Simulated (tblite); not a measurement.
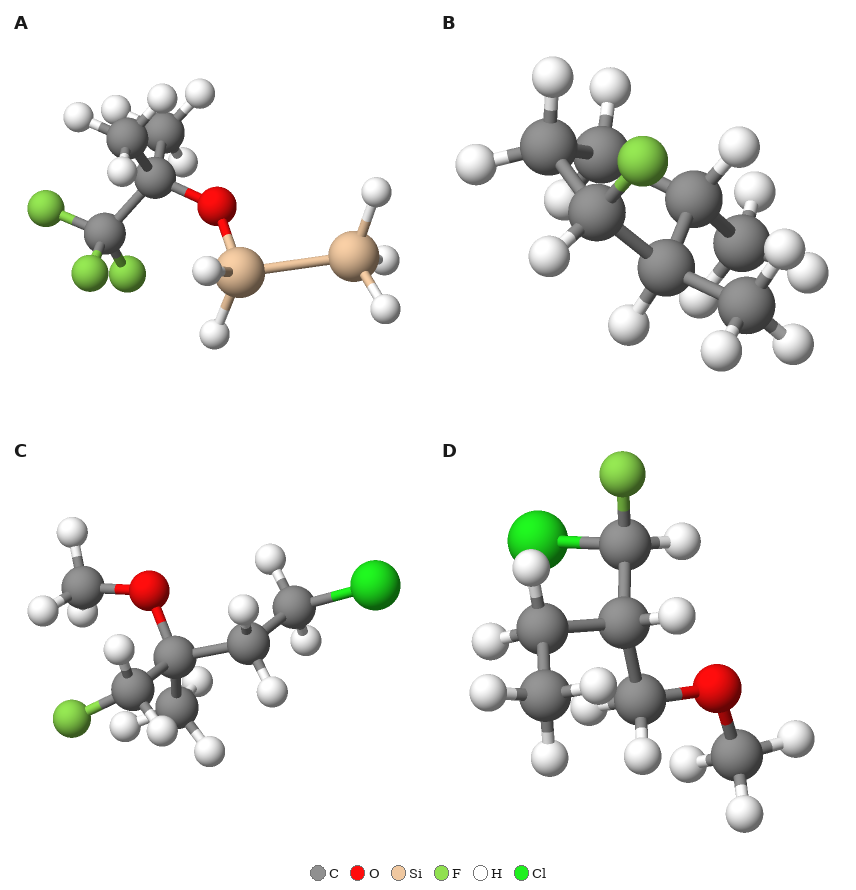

(Drawn from a calculation with tblite.)

```xyz
21
charge 0, multiplicity 1
C    -2.4034   -1.0195   -0.4372
C    -1.7634    0.3630   -0.4424
C    -0.4195    0.4080    0.2921
C     0.6830   -0.3728   -0.4240
O     1.8625   -0.2932    0.3450
C     2.9499   -0.9580   -0.2464
C     0.0486    1.8452    0.5042
F    -0.8274    2.5185    1.2995
Cl    0.1745    2.7408   -1.0296
H    -1.8129   -1.7297   -1.0097
H    -3.3934   -0.9681   -0.8828
H    -2.5042   -1.3933    0.5789
H    -1.6229    0.6979   -1.4714
H    -2.4365    1.0678    0.0501
H    -0.5387   -0.0154    1.2960
H     0.8535    0.0490   -1.4261
H     0.3831   -1.4237   -0.5393
H     2.7548   -2.0332   -0.3411
H     3.1699   -0.5507   -1.2405
H     3.8033   -0.7990    0.4092
H     1.0302    1.8831    0.9878
```

### Which panel shows the molecule in this file?

D. The file holds C6H12ClFO, `CC[C@@H](COC)[C@H](F)Cl`.

Cost: 4 timed runs behind this (inputs of 21 atoms) took 0.55 to 0.95 s of wall time each, on one thread of Arm Neoverse V2. The hosts were shared, so the times are rough.
